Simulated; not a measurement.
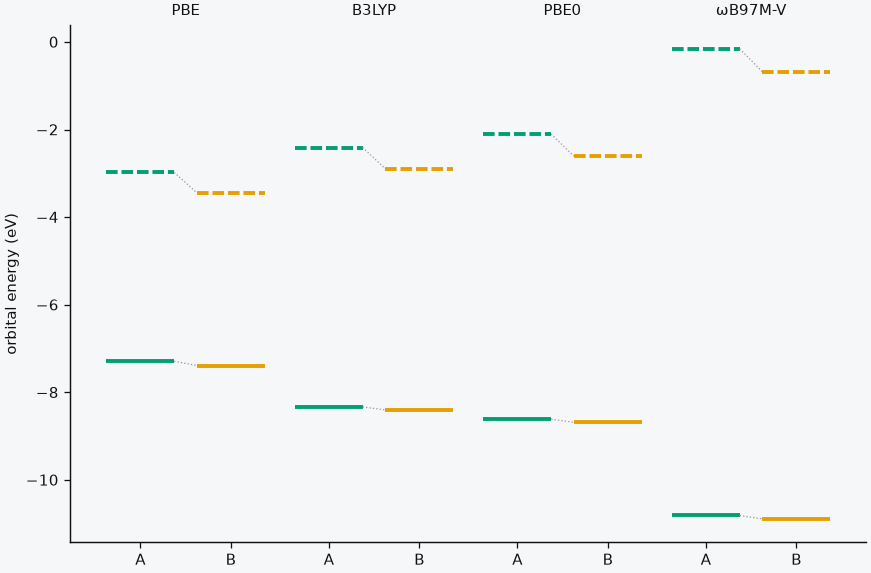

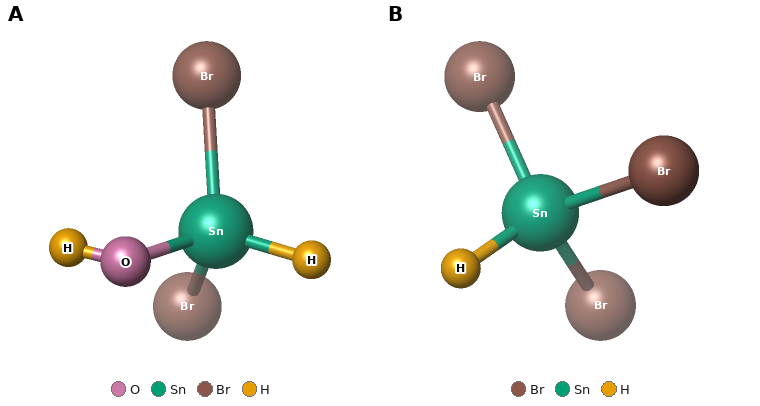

One change: A, SnH₂OBr₂ (SMILES [OH][SnH]([Br])[Br]), becomes B, SnHBr₃ (SMILES [Br][SnH]([Br])[Br]). OH on Sn is replaced by Br. HOMO (solid) and LUMO (dashed) computed in def2-TZVPP at PBE0-D4/def2-TZVP geometries, both minima by their frequencies, gas phase.

Q: What does the change do to HOMO and LUMO?

A: PBE: the HOMO falls by 0.10 eV, the LUMO falls by 0.47 eV, and the separation goes from 4.31 to 3.95 eV. B3LYP: the HOMO falls by 0.07 eV, the LUMO falls by 0.49 eV, and the separation goes from 5.92 to 5.51 eV. PBE0: the HOMO falls by 0.07 eV, the LUMO falls by 0.51 eV, and the separation goes from 6.51 to 6.08 eV. ωB97M-V: the HOMO falls by 0.08 eV, the LUMO falls by 0.52 eV, and the separation goes from 10.66 to 10.21 eV.

Q: Do the functionals agree on the effect?

A: They agree on the direction for both levels; the HOMO shift lies between −0.10 and −0.07 eV and the LUMO shift between −0.52 and −0.47 eV, while the separations themselves differ by up to 6.3 eV between functionals.

Caveats: core potentials past krypton; spin-orbit coupling is left out, and with Sn it can shift these values.
